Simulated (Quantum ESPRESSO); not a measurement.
# Band structure of black arsenene, 1 layer

Black arsenene, 1 layer, with a = 4.756 Å and b = 3.692 Å in the plane. These bands were taken from a PBE calculation by Quantum ESPRESSO. Dots are the computed points. Zero is the top of the valence band.

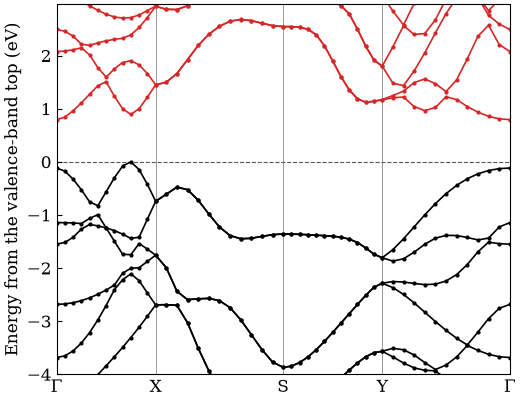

On the lines shown, the highest filled state is between X and Γ (about 25 % of the way from X), the lowest empty one at Γ. The gap between them is 0.79 eV and indirect; the smallest vertical gap is 0.89 eV, between X and Γ (about 25 % of the way from X). Gaps from PBE tend to fall short of measured ones, often by a third or more. Spin–orbit coupling isn't included.

Wall times in the study that this comes from, which may hold more runs than are used here (Quantum ESPRESSO's pw.x, PBE, As, 4 atoms, cutoff 40 Ry), all on 4 MPI ranks of Arm Neoverse V1, shared host:

| run | k-mesh | wall time |
| --- | --- | --- |
| SCF | 8×8×1 | 27 s |
| bands at fixed density | – | 38 s |

Each time is that of one step. Some steps read the files of earlier runs, which need not all be listed here.

[This study's Quantum ESPRESSO runs used version 7.5.]
